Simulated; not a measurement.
**Single-point calculation of Cs₄Gd₃S₈ (part 1 of 2)**

The run: single-point calculation of Cs₄Gd₃S₈ (defect cell, 15 atoms in the cell). Method and program: DFT, PBE, plane waves, PAW, Ueff = 5 eV on Gd f, spin-polarised.

Figures and captions count atoms from 1; the log counts them from 0 in places.

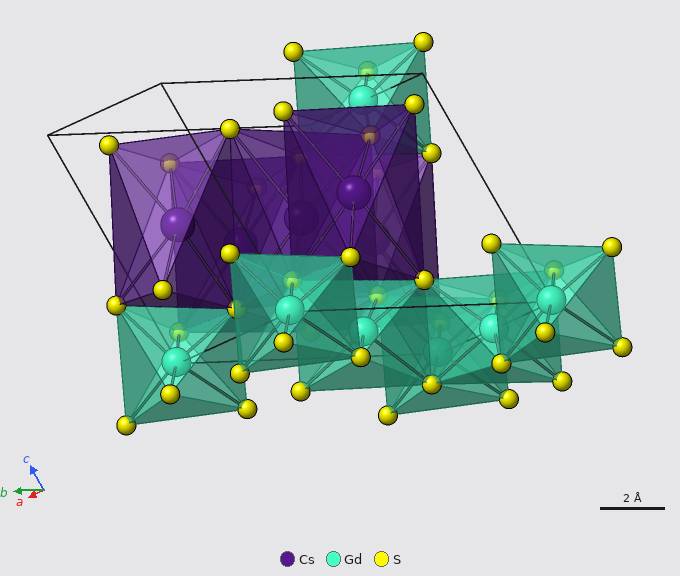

Figure 1. The structure as given in the input (polyhedral view of the cell of the calculation, seen at an oblique angle; polyhedra are completed across the faces of the cell). An atom can appear more than once, as a periodic image.

## The input
```yaml
crystal:
  lattice:
    - [-8.3148317332, 0.0, 0.0]
    - [-4.1574158666, -7.2008555091, 0.0]
    - [-4.1574158666, -2.4002851697, 8.0638109979]
  atoms:
    - { symbol: Cs, position: [-0.0098985432, 0.008426783, 0.5030011685] }
    - { symbol: Cs, position: [0.4737652876, -0.0133138707, 0.4879556671] }
    - { symbol: Cs, position: [0.0052244267, 0.5093409509, 0.5004400327] }
    - { symbol: Cs, position: [0.5076814609, 0.4910985687, 0.503313391] }
    - { symbol: Gd, position: [0.5061661748, 0.5029843717, 0.0068031101], spin: 7.68 }
    - { symbol: Gd, position: [1.0019162767, 0.0032159363, 0.0075181563], spin: 7.68 }
    - { symbol: Gd, position: [0.5056775482, 0.0080882726, -0.0012982475], spin: 7.68 }
    - { symbol: S, position: [0.2675516738, 0.1838526578, 0.7979180405] }
    - { symbol: S, position: [0.737689558, 0.237157601, 0.8157341382] }
    - { symbol: S, position: [0.2240973627, 0.71977963, 0.8390617382] }
    - { symbol: S, position: [0.6785155989, 0.7744440976, 0.7948896358] }
    - { symbol: S, position: [0.7777194282, 0.7830089218, 0.1785714988] }
    - { symbol: S, position: [0.2795125357, 0.779956334, 0.1914857432] }
    - { symbol: S, position: [0.7459911872, 0.2436949903, 0.2069528917] }
    - { symbol: S, position: [0.2760389946, 0.2890384019, 0.1700501053] }
  host:
    lattice:
      - [2.0787079333, 1.2001425848, 8.0638109979]
      - [-2.0787079333, 1.2001425848, 8.0638109979]
      - [0.0, -2.4002851697, 8.0638109979]
    atoms:
      - { symbol: Cs, position: [0.5, 0.5, 0.5] }
      - { symbol: Gd, position: [0.0, 0.0, 0.0] }
      - { symbol: S, position: [0.2722722569, 0.2722722569, 0.2722722569] }
      - { symbol: S, position: [0.7277277431, 0.7277277431, 0.7277277431] }
basis:
  ecutwfc: 420
  xc_grid: 2
kpoints:
  mp_grid: { grid: [2, 2, 2], shift: [0.0, 0.0, 0.0] }
hamiltonian:
  xc: pbe
  hubbard: { sites: [{ species: Gd, l: f, u_eff: 5.0 }] }
scf:
  occupations: { method: tetrahedron_uncorrected }
  lower_state_search: "off"
  mixing: { preconditioner: local_kerker }
output:
  forces: true
  eigenvalues: true
magnetization:
  spin_polarized: true
```

Hardware: 8 threads of Arm Neoverse V1, 24 GiB of memory available, shared host.

Command:
```bash
dft run input.yaml --threads 8 --pin off --max-ram 14336MiB --backend cpu --events-out ev --progress --plain --runs-dir out
```

## What the program printed
```
Cs: projections on atomic orbitals take those of the free atom [Kr 4d10] 5s2 5p6 6s1, of charge +0.00 (hamiltonian.pseudopotentials.projection_atoms); the dataset's partial waves leave at most 8.5e-6 of an orbital's norm unspanned inside its sphere
Gd: projections on atomic orbitals take those of the free atom [Kr 4d10] 4f7 5s2 5p6 5d1 6s2, of charge +0.00 (hamiltonian.pseudopotentials.projection_atoms); the dataset's partial waves leave at most 2.5e-4 of an orbital's norm unspanned inside its sphere
S: projections on atomic orbitals take those of the free atom [Ne] 3s2 3p4, of charge +0.00 (hamiltonian.pseudopotentials.projection_atoms); the dataset's partial waves leave at most 1.6e-7 of an orbital's norm unspanned inside its sphere
band count auto-derived: 102 (N_el = 138.0; filled up to band 69; 97 by the electrons, moments and atoms)
Engine: dft, aarch64-unknown-linux-gnu
Pseudopotentials: kind: paw
Pseudopotential: Cs, paw, valence charge 9, recommended cutoff 420 eV (normal), Cs.paw
Pseudopotential: Gd, paw, valence charge 18, recommended cutoff 420 eV (normal), Gd.paw
Pseudopotential: S, paw, valence charge 6, recommended cutoff 420 eV (normal), S.paw
Functional definition: PBE
  parameter kappa = 0.804
  parameter beta = 0.06672455060314922
  exchange = pbe_x(kappa = kappa, mu = beta*pi^2/3)
  correlation = pbe_c(beta = beta)
Crystal: 15 atoms, lattice volume = 482.812 Å³
Basis set: ecut = 420 eV, 9417 PW (Γ), exchange–correlation on 120×120×128 points (8 copies of the dense FFT grid, shifted against one another)
Bands: 102, of which v1, the nominal top of the filled ones, is band 69 counted from 1 (68 counted from 0)
Symmetry: 1 space group operations
Space group: P1 (ITA 1), of the structure as read, at distance tolerance 7.8e-5 Å
Magnetic group: BNS 1.1 (UNI 1), of the structure as read, at distance tolerance 7.8e-5 Å
k-points: 8
Non-local potential: Cs, projectors of the file, l = 0: 3, l = 1: 2, l = 2: 2, l = 3: 2
Non-local potential: Gd, projectors of the file, l = 0: 3, l = 1: 2, l = 2: 2, l = 3: 3
Non-local potential: S, projectors of the file, l = 0: 2, l = 1: 2, l = 2: 2
PAW form: soft (Blöchl's): semilocal exchange-correlation on the pseudo side does not see the compensation charge
PAW one-centre angular grid: Cs, 194 points (default); XC on 64 Gauss nodes
PAW one-centre angular grid: Gd, 590 points (default); XC on 64 Gauss nodes
PAW one-centre angular grid: S, 110 points (default); XC on 64 Gauss nodes
Initial density: superposition of atomic densities (chi_scale 0.1, normalization cell, long waves kept (reshape's long-wave potential 0.13 eV rms))
Starting moments: Σ|m| = 23.04 μB on 3 of 15 sites
Initial wavefunctions: pseudopotential atomic-orbital guess
Functional: x = pbe(κ = 0.804, μ = 0.2195149727645171), c = pbe(β = 0.06672455060314922)
spin=Collinear: local-Kerker preconditioning applied to the charge; magnetization (m = ρ↑ − ρ↓) channel mixes plain (no charge-response kernel on spin).
SCF iter   1: F=—  HF=-57907.520620 eV  |F-HF|=—  |Δ(HF+E_count)|=         —  Δρ=1.21e-1 (↑1.06e-1 ↓1.21e-1)  dr2=9.53e0  dr2_m=5.60e1  M=21.493 μB ∫|m|=22.795 μB  β_m=1.00  ethr=3.10e-3  ⟨swp⟩=7.4  Hψ=7278  notcnv=0  defer=90
SCF iter   2: F=—  HF=-57897.686532 eV  |F-HF|=—  |Δ(HF+E_count)|=    9.83e0  Δρ=1.57e-2 (↑1.10e-2 ↓1.57e-2)  dr2=3.43e0  dr2_m=3.08e-1  M=20.878 μB ∫|m|=22.352 μB  β_m=0.30  ethr=3.10e-3  ⟨swp⟩=2.8  Hψ=3336  notcnv=0  defer=279
SCF iter   3: F=—  HF=-57907.268961 eV  |F-HF|=—  |Δ(HF+E_count)|=    9.58e0  Δρ=9.27e-3 (↑7.37e-3 ↓9.27e-3)  dr2=1.40e0  dr2_m=1.14e-1  M=20.838 μB ∫|m|=22.391 μB  β_m=0.30  ethr=2.48e-3  ⟨swp⟩=2.5  Hψ=2620  notcnv=0  defer=279
SCF iter   4: F=—  HF=-57911.772916 eV  |F-HF|=—  |Δ(HF+E_count)|=    4.50e0  Δρ=5.97e-3 (↑4.43e-3 ↓5.97e-3)  dr2=3.23e-1  dr2_m=8.56e-2  M=20.513 μB ∫|m|=22.693 μB  β_m=1.00  ethr=1.02e-3  ⟨swp⟩=3.8  Hψ=3574  notcnv=0  defer=264
SCF iter   5: F=—  HF=-57913.511268 eV  |F-HF|=—  |Δ(HF+E_count)|=    1.74e0  Δρ=3.67e-3 (↑3.20e-3 ↓3.67e-3)  dr2=1.01e-1  dr2_m=4.05e-2  M=20.000 μB ∫|m|=23.316 μB  β_m=0.30  ethr=2.34e-4  ⟨swp⟩=3.4  Hψ=2801  notcnv=0  defer=260
SCF iter   6: F=—  HF=-57914.625140 eV  |F-HF|=—  |Δ(HF+E_count)|=    1.11e0  Δρ=3.23e-3 (↑3.23e-3 ↓2.68e-3)  dr2=5.07e-2  dr2_m=3.42e-2  M=20.000 μB ∫|m|=23.402 μB  β_m=0.30  ethr=7.28e-5  ⟨swp⟩=4.2  Hψ=3272  notcnv=0  defer=260
SCF iter   7: F=—  HF=-57915.163595 eV  |F-HF|=—  |Δ(HF+E_count)|=   5.38e-1  Δρ=2.58e-3 (↑2.58e-3 ↓2.41e-3)  dr2=1.08e-2  dr2_m=2.60e-2  M=20.000 μB ∫|m|=23.521 μB  β_m=0.30  ethr=3.68e-5  ⟨swp⟩=3.0  Hψ=3200  notcnv=0  defer=269
Mixer restart at iter 7: flushing history
spin-set hold released at iteration 7 (site moments contracting): the magnetisation degrees of freedom join the quasi-Newton model from the next iteration; the mixer history was flushed
SCF iter   8: F=—  HF=-57915.437949 eV  |F-HF|=—  |Δ(HF+E_count)|=   2.74e-1  Δρ=2.24e-3 (↑2.24e-3 ↓2.14e-3)  dr2=5.77e-3  dr2_m=2.04e-2  M=20.000 μB ∫|m|=23.608 μB  β_m=0.65  ethr=7.85e-6  ⟨swp⟩=3.9  Hψ=3218  notcnv=0  defer=269
SCF iter   9: F=—  HF=-57915.738429 eV  |F-HF|=—  |Δ(HF+E_count)|=   3.00e-1  Δρ=1.25e-3 (↑1.25e-3 ↓6.15e-4)  dr2=1.01e-2  dr2_m=3.42e-3  M=20.000 μB ∫|m|=23.871 μB  β_m=0.76  ethr=4.18e-6  ⟨swp⟩=5.3  Hψ=3847  notcnv=0  defer=270
SCF iter  10: F=—  HF=-57915.741545 eV  |F-HF|=—  |Δ(HF+E_count)|=   3.12e-3  Δρ=5.38e-4 (↑5.36e-4 ↓5.38e-4)  dr2=1.94e-3  dr2_m=1.09e-3  M=20.000 μB ∫|m|=23.921 μB  β_m=0.88  ethr=4.18e-6  ⟨swp⟩=3.7  Hψ=2794  notcnv=0  defer=269
SCF iter  11: F=—  HF=-57915.743106 eV  |F-HF|=—  |Δ(HF+E_count)|=   1.56e-3  Δρ=2.76e-4 (↑2.31e-4 ↓2.76e-4)  dr2=6.40e-4  dr2_m=2.34e-4  M=20.000 μB ∫|m|=23.958 μB  β_m=0.94  ethr=1.40e-6  ⟨swp⟩=3.1  Hψ=2738  notcnv=0  defer=269
SCF iter  12: F=—  HF=-57915.743454 eV  |F-HF|=—  |Δ(HF+E_count)|=   3.48e-4  Δρ=1.27e-4 (↑1.27e-4 ↓6.06e-5)  dr2=2.22e-4  dr2_m=2.42e-5  M=20.000 μB ∫|m|=23.977 μB  β_m=0.84  ethr=4.64e-7  ⟨swp⟩=3.6  Hψ=2804  notcnv=0  defer=269
SCF iter  13: F=—  HF=-57915.743466 eV  |F-HF|=—  |Δ(HF+E_count)|=   1.16e-5  Δρ=2.13e-5 (↑2.13e-5 ↓1.36e-5)  dr2=6.12e-6  dr2_m=7.55e-7  M=20.000 μB ∫|m|=23.984 μB  β_m=0.85  ethr=1.61e-7  ⟨swp⟩=2.9  Hψ=2674  notcnv=0  defer=269
SCF iter  14: F=—  HF=-57915.743788 eV  |F-HF|=—  |Δ(HF+E_count)|=   3.22e-4  Δρ=7.71e-6 (↑7.71e-6 ↓3.37e-6)  dr2=1.10e-6  dr2_m=6.17e-8  M=20.000 μB ∫|m|=23.985 μB  β_m=0.84  ethr=4.44e-9  ⟨swp⟩=3.4  Hψ=3069  notcnv=0  defer=269
SCF iter  15: F=—  HF=-57915.743788 eV  |F-HF|=—  |Δ(HF+E_count)|=   1.14e-7  Δρ=2.90e-6 (↑2.71e-6 ↓2.90e-6)  dr2=1.84e-7  dr2_m=1.81e-8  M=20.000 μB ∫|m|=23.985 μB  β_m=0.92  ethr=7.95e-10  ⟨swp⟩=3.9  Hψ=2839  notcnv=0  defer=269
SCF iter  16: F=-57915.743788 eV  HF=-57915.743788 eV  |F-HF|=2.03e-8  |Δ(HF+E_count)|=   1.12e-9  Δρ=1.20e-6 (↑1.20e-6 ↓1.00e-6)  dr2=2.87e-8  dr2_m=2.17e-9  M=20.000 μB ∫|m|=23.985 μB  ethr=7.25e-11  ⟨swp⟩=12.2  Hψ=8806  notcnv=0
SCF 1 converged in 16 iterations: F = -57915.743788 eV  dr2 = 2.87e-8
  greatest PAW one-centre occupation: 0.999 electrons in one spin orbital (limit 2), on the Gd atom at site 5 (counted from 0), in its partial waves of l = 0
```

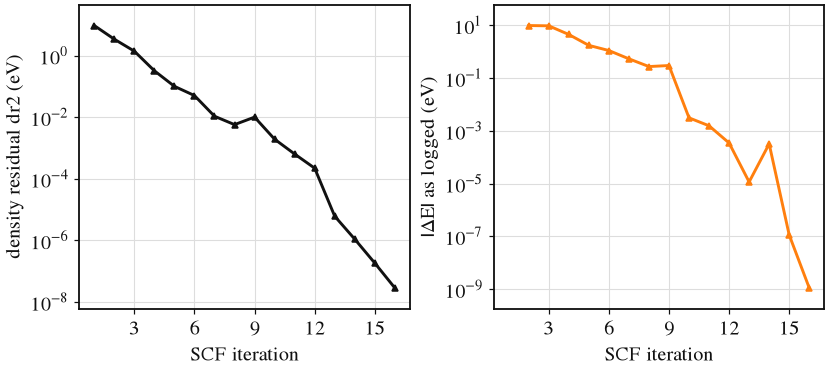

Figure 2. Convergence of the self-consistent field: density residual dr2 and size of the energy change against the SCF iteration. The residual falls almost steadily, with no more than small rises.

```
SCF converged after 16 iterations
Magnetization: 20.0000 μB (79.0000 up, 59.0000 down)
Absolute magnetization: 23.9808 μB (∫|ρ↑−ρ↓|, with the PAW one-centre terms)
Spin contamination: 1.8380 ħ² per cell (⟨S²⟩ above its minimum at these occupations)
Per-site moments (μB) at R_I (Å): [(-0.0038476148720552215, 1.4215331203974952), (-0.023978607493948426, 1.373339036346171), (0.0023385638399582845, 1.4345818900669813), (-0.003596957656460244, 1.4291461577962283), (6.978843136190701, 1.1345584772061275), (6.978168235473863, 1.1342949445431036), (6.966465840237147, 1.1343927897087867), (0.2546855772470002, 1.1355864007635195), (-0.05278124631123051, 1.165111633505402), (-0.467068472469388, 1.148897618707492), (0.2272056567103187, 1.1343927897087867), (-0.3375485113330663, 1.1343515924770728), (-0.05376701324832715, 1.1608628939205072), (-0.2018787642649884, 1.1342949445431036), (-0.34476201671042744, 1.1345584772061275)]
Free energy (F): -57915.743788 eV
Harris-Foulkes:  -57915.743788 eV  (|F-HF|=2.03e-8)
Internal energy: -57915.743778 eV  (E = F + TS)
E sigma→0 (E₀):  -57915.743788 eV
Entropy (-TS):   -0.000009 eV (-0.001 meV/atom)
Fermi energy:    5.446338 eV
--- Per-component energies (eV) ---
  E_band       = -587.016175
  E_kinetic    = 2635.878615
  E_local      = -11771.473433  (includes V_loc(G=0)·N_el)
  E_nonlocal   = 1205.241289
  E_hartree    = 4896.924649
  E_xc         = -2180.068765
  E_vxc        = -1971.404957  (∫ρ·V_xc dr)
  E_hubbard    = 0.342911  (on-site DFT+U / exact-exchange correction)
  E_vhub       = -52.100327  (the Hubbard potential's part of the band-sum identity)
  E_paw        = -44412.256483  (= ΣΔE_a)
  E_vpaw       = -427.010101  (= ΣTr[D̂ρ^β])
  E_aug_tail   = 0.000008  (compensation charges beyond the density's cutoff)
  E_ewald      = -8290.332569
  E_smearing   = -0.000009  (= −TS)
  E_closure    = 0.000000  (closes the sum)
  Σ components = -57915.743788   (vs F -57915.743788, Δ=0.00e0)
```

Time and hardware: the run behind this (15 atoms in its input) took 13 s of wall time on 8 threads of Arm Neoverse V1. The machine was shared, so the time is rough. The program was a development build.
